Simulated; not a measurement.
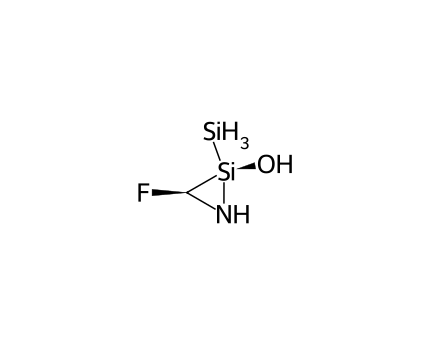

Structural formula above. The geometry was computed by an optimisation with PBE0-D4/def2-TZVP. No frequency run is at hand to confirm it as a minimum.

Describe the 3D structure.

The molecule is CH6FNOSi2. Its SMILES string is `O[Si@@]1([SiH3])N[C@H]1F`. Independent rings (smallest set): 1 of 3 members. Among its groups: C–F bond, Si–H bond, Si–O bond, Si–N bond. This geometry has C1 symmetry. Coordination, clear cases only: 1 O bent; 1 Si tetrahedral.

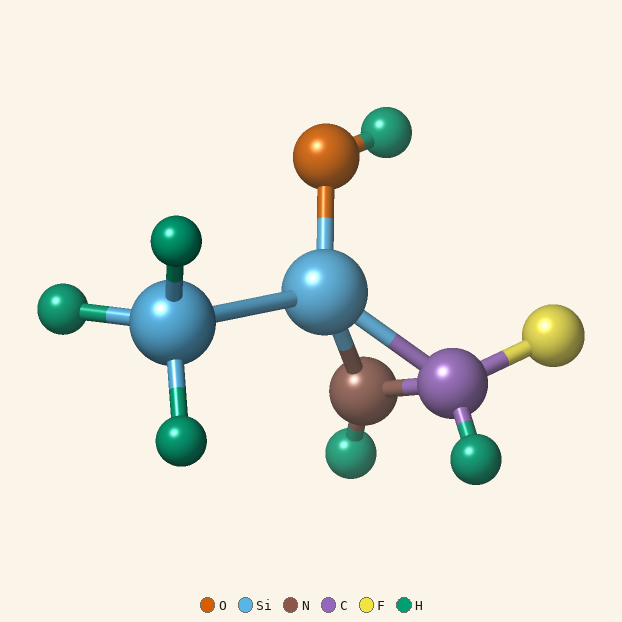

The PBE0-D4/def2-TZVP relaxation behind this (12 atoms in its input) needed 41 s on one NVIDIA H100 GPU, with 2 threads of AMD EPYC 7R13. The host and GPU were shared, so the time is rough. The program was a development build.
